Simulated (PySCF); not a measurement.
# One shape, several levels: singlet GeH2Cl+

We compute a comparison of 5 runs (B3LYP/STO-3G, SVWN5/STO-3G, CCSDT(Q)/STO-3G, QCISD(T)/STO-3G, CCSD(T)/STO-3G) of singlet GeH2Cl+. 

The results are computed with PySCF 2.14.0.

7 further runs of the same task are left out: 7 set aside as unsound or not needed.

## Step 1: The structure to begin with

GeH2Cl+: 4 atoms, total charge +1, spin state singlet. As SMILES of the parent species, `[Cl][GeH2]`. Geometry: relaxed at PBE0-D4/def2-TZVP. That shape belongs to the parent species and isn't relaxed for this state.

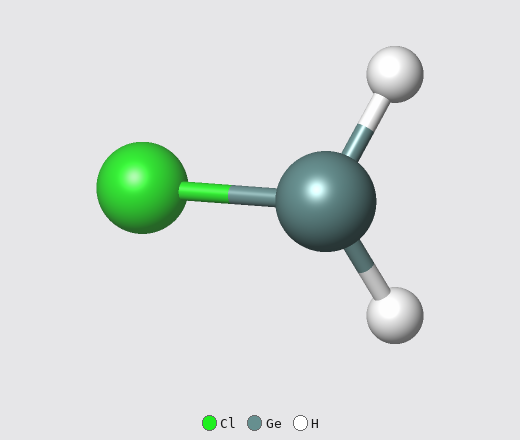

Viewed from a chosen angle; chlorine green, germanium teal, hydrogen white.

## Step 2: A single-point energy at B3LYP/STO-3G (run 1)

Contents of input.py:

```python
from pyscf import gto, dft

mol = gto.M(
    atom=[
    ('Cl', (-1.562900, 0.305200, 0.993500)),
    ('Ge', (0.106700, -0.451100, -0.141600)),
    ('H', (0.072700, 0.259600, -1.514200)),
    ('H', (1.383400, -0.113700, 0.662300)),
],
    max_memory=1860,
    basis='sto-3g',
    charge=1,
    verbose=3,
)

mf = dft.RKS(mol, xc='b3lyp')
mf.grids.level = 5
mf.conv_tol = 1e-10
mf.kernel()
if not mf.converged:
    mf = mf.newton().run(mf.mo_coeff, mf.mo_occ)

etot = mf.e_tot
print(f'total energy: {etot:.8f} hartree')
```

Command:

```sh
$ OMP_NUM_THREADS=1 python input.py
```

The program printed:

```text
converged SCF energy = -2509.1364161792
total energy: -2509.13641618 hartree
```

It took 3.9 s on 1 thread of Arm Neoverse V1, shared host; peak memory 0.24 GiB.

## Step 3: The energy at SVWN5/STO-3G (run 2)

Contents of calc.py:

```python
from pyscf import gto, dft

mol = gto.Mole()
mol.atom = '''
Cl  -1.562900   0.305200   0.993500
Ge   0.106700  -0.451100  -0.141600
H    0.072700   0.259600  -1.514200
H    1.383400  -0.113700   0.662300
'''
mol.basis = 'sto-3g'
mol.max_memory = 1860
mol.charge = 1
mol.spin = 0
mol.verbose = 4
mol.build()

mf = dft.RKS(mol)
mf.xc = 'svwn'
mf.grids.level = 5
mf.conv_tol = 1e-10
mf.kernel()
if not mf.converged:
    mf = mf.newton().run(mf.mo_coeff, mf.mo_occ)

energy = mf.e_tot
print('E = %.10f Eh' % energy)
```

Command:

```sh
$ OMP_NUM_THREADS=1 python calc.py
```

The program printed:

```text
PySCF version 2.14.0

[... 76 lines left out ...]
converged SCF energy = -2504.24232346576
E = -2504.2423234658 Eh
```

Wall time 2.3 s (1 thread of Arm Neoverse V1, shared host); peak memory 0.14 GiB.

Runs 3 to 4 aren't shown in full; the table further down has their settings and results.

## Step 4: A single-point energy at CCSD(T)/STO-3G (run 5)

Contents of calc.py:

```python
from pyscf import gto, scf, cc

mol = gto.Mole()
mol.atom = '''
Cl      -1.562900       0.305200       0.993500
Ge       0.106700      -0.451100      -0.141600
H        0.072700       0.259600      -1.514200
H        1.383400      -0.113700       0.662300
'''
mol.verbose = 3
mol.charge = 1
mol.max_memory = 1860
mol.basis = 'sto-3g'
mol.spin = 0
mol.build()

mf = scf.RHF(mol)
mf.conv_tol = 1e-10
mf.kernel()
if not mf.converged:
    mf = mf.newton().run(mf.mo_coeff, mf.mo_occ)

mycc = cc.CCSD(mf, frozen=14)
mycc.kernel()
e_t = mycc.ccsd_t()
e_tot = mycc.e_tot + e_t
print('E(%s) = %.9f' % ('CCSD(T)', e_tot))
```

Command:

```sh
$ OMP_NUM_THREADS=1 python calc.py
```

The program printed:

```text
converged SCF energy = -2507.24659334954
E(CCSD) = -2507.316440294366  E_corr = -0.06984694482882355
CCSD(T) correction = -0.00301091257687228
E(CCSD(T)) = -2507.319451207
```

Run time: 0.82 s. Hardware: 1 thread of Arm Neoverse V1, shared host; peak memory 0.1 GiB.

## Step 5: All runs side by side

```tsv
run	level	integration grid	frozen core orbitals	energy (Eh)	HOMO energy (eV)	LUMO energy (eV)	HOMO–LUMO gap (eV)	wall time
1	B3LYP/STO-3G	5	–	-2509.136416	-13.77	-10.43	3.33	3.9 s
2	SVWN5/STO-3G	5	–	-2504.242323	-12.09	-11.14	0.95	2.3 s
3	CCSDT(Q)/STO-3G	–	14	-2507.320459	-17.16	-6.50	10.66	4.8 s
4	QCISD(T)/STO-3G	–	14	-2507.320308	-17.16	-6.50	10.66	0.8 s
5	CCSD(T)/STO-3G	–	14	-2507.319451	-17.16	-6.50	10.66	0.82 s
```

## Step 6: Results

| quantity | value |
| --- | --- |
| run 5: total energy | -2507.31945 Eh |
| run 5: HOMO energy (Hartree–Fock orbitals) | -17.16 eV |
| run 5: LUMO energy (Hartree–Fock orbitals) | -6.50 eV |
| run 5: HOMO–LUMO gap (Hartree–Fock orbitals) | 10.66 eV |
| run 5: correlation energy (14 core orbitals frozen) | -72.9 mEh |
| run 5: (T) correction | -3.01 mEh |
| run 5: T1 diagnostic | 0.023 |

What this shows: Totals of different functionals can't be ranked against each other. In runs 1, 2, 3, 4, 5 the basis is minimal, so the values are rough. All runs together took 13 s, the longest 4.8 s.
